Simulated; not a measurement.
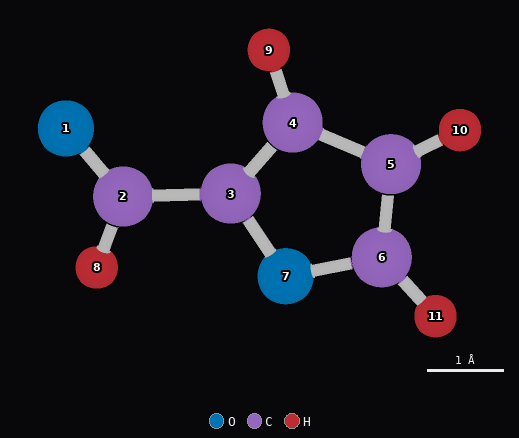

*The input geometry (ball-and-stick view, seen at a tilt; atoms are numbered from 1 in the order of the input).*

Bond lengths as drawn: C–C 1.36 to 1.45 Å, C–H 1.08 to 1.11 Å and C–O 1.21 to 1.36 Å.

## Single-point calculation of C5H4O2

System: C5H4O2, SMILES O=Cc1ccco1.
Method: RKS TPSS/6-31G.

The geometry comes from this level: PBE0-D4/def2-TZVP.

The input
```yaml
crystal:
  periodic: [false, false, false]
  atoms:
    - {symbol: O, position_ang: [0.373810, -1.655455, 2.358308]}
    - {symbol: C, position_ang: [0.067879, -1.680751, 1.190923]}
    - {symbol: C, position_ang: [0.020904, -0.505865, 0.343423]}
    - {symbol: C, position_ang: [0.272860, 0.816259, 0.567523]}
    - {symbol: C, position_ang: [0.051244, 1.476855, -0.663075]}
    - {symbol: C, position_ang: [-0.319040, 0.508489, -1.544850]}
    - {symbol: O, position_ang: [-0.342572, -0.693025, -0.954778]}
    - {symbol: H, position_ang: [-0.203684, -2.624894, 0.676595]}
    - {symbol: H, position_ang: [0.579074, 1.240674, 1.510056]}
    - {symbol: H, position_ang: [0.150885, 2.529275, -0.874553]}
    - {symbol: H, position_ang: [-0.585956, 0.531438, -2.589073]}
basis:
  gaussian: {orbitals: 6-31G}
hamiltonian: {xc: {name: TPSS}}
output: {forces: true}
```

Run as:
```bash
dft run in.yaml --threads 2 --pin off --events-out ev --progress --plain --max-ram 32768MiB --backend cpu
```

Output
```
Error: YAML parse error: error: line 17 column 19: hamiltonian.xc: no functional is named "TPSS"; the names, which are not case-sensitive, are SVWN5, SPW92, PBE, PBE0, PBEsol, revPBE, revPBE0, RPBE, rPW86-PBE, HSE06, wPBEh, LC-wPBE, HISS, HF, BLYP, B3LYP, B3LYP5, BHLYP, CAM-B3LYP, r2SCAN, r2SCANh, r2SCAN0, r2SCAN50, B97, wB97, wB97X, wB97X-V, B97M-V, wB97M-V, B2PLYP, B2GP-PLYP, PBE0-DH, PBE-QIDH
  --> <input>:17:19
   |
15 | basis:
16 |   gaussian: {orbitals: 6-31G}
17 | hamiltonian: {xc: {name: TPSS}}
   |                   ^ hamiltonian.xc: no functional is named "TPSS"; the names, which are not case-sensitive, are SVWN5, SPW92, PBE, PBE0, PBEsol, revPBE, revPBE0, RPBE, rPW86-PBE, HSE06, wPBEh, LC-wPBE, HISS, HF, BLYP, B3LYP, B3LYP5, BHLYP, CAM-B3LYP, r2SCAN, r2SCANh, r2SCAN0, r2SCAN50, B97, wB97, wB97X, wB97X-V, B97M-V, wB97M-V, B2PLYP, B2GP-PLYP, PBE0-DH, PBE-QIDH
18 | output: {forces: true}
   |
```

What the run reported

```tsv
quantity	value
outcome	refused by the program
hardware	2 CPU threads, shared host
```

Diagnosis

This input holds a deliberate fault: method. The program refused the input: “YAML parse error: error: line 17 column 19: hamiltonian.xc: no functional is named "TPSS" …”

Run time: the run behind this (11 atoms in its input) lasted 0.05 s of wall time on 4 threads of Arm Neoverse V1. The machine was shared with other jobs. The program was a development build.
